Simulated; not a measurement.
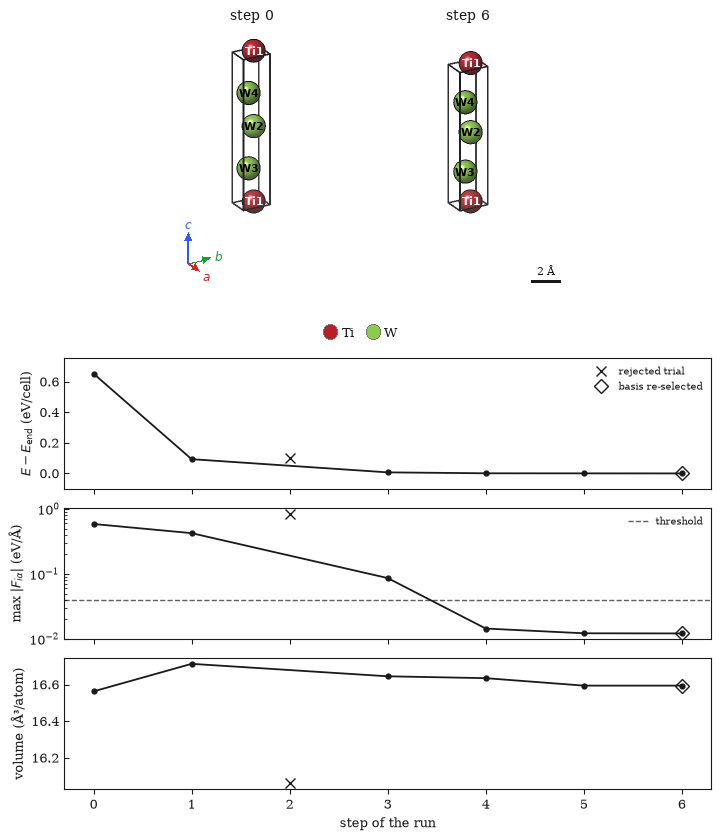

First and last geometry of a relaxation of a crystal of TiW$_{3}$ (a generated structure, set up in P-6m2) (coarse preliminary run), with the history of the run. Style: spheres-only. Shown: the cell of the calculation, slightly off an axis.

These are results of an electronic-structure code, DFT PBE, scalar-relativistic, plane waves, PAW, not measurements. Set-up: plane-wave cutoff 420 eV; k-point mesh 6 × 6 × 2; occupations gaussian; smearing width 0.1 eV; no spin polarisation; cell and atoms relaxed; force threshold 0.04 eV/Å; at most 70 steps.

### Did the run converge, and what did it change?

It converged. After 4 accepted moves (6 points after the start) the energy has fallen by 0.652 eV per cell of the calculation. The largest force component goes from 0.59 to 0.012 eV/Å. The pressure goes from 5.91 to 0.29 GPa. The line search rejected the trial step at point 2 of the run, counted from 0. At 1 point the geometry stayed and the basis and grid were re-selected for the new cell (energy shift of 0.4 meV per cell of the calculation at most each time). The largest moves relative to the cell, 0.008 Å, are those of W3 and W4. W4 goes along +c. Ti stays in place. The drawn cell changes as follows: a = b 2.679 → 2.799 Å (+4.5 %), c 10.660 → 9.785 Å (−8.2 %); the volume changes by +0.2 %. Among the contacts that change: Ti1–W3 3.081 → 2.925 Å, W2–W3 3.081 → 2.939 Å, Ti1–Ti1 2.679 → 2.799 Å, W2–W2 2.679 → 2.799 Å. The space group stays P-6m2 (No. 187). The run took 27 s on 1 thread of Intel(R) Xeon(R) Processor @ 2.70GHz, on a shared host, peak memory 0.36 GiB.

Limits of the set-up: the k-point mesh may be coarse for a cell with partly filled bands.
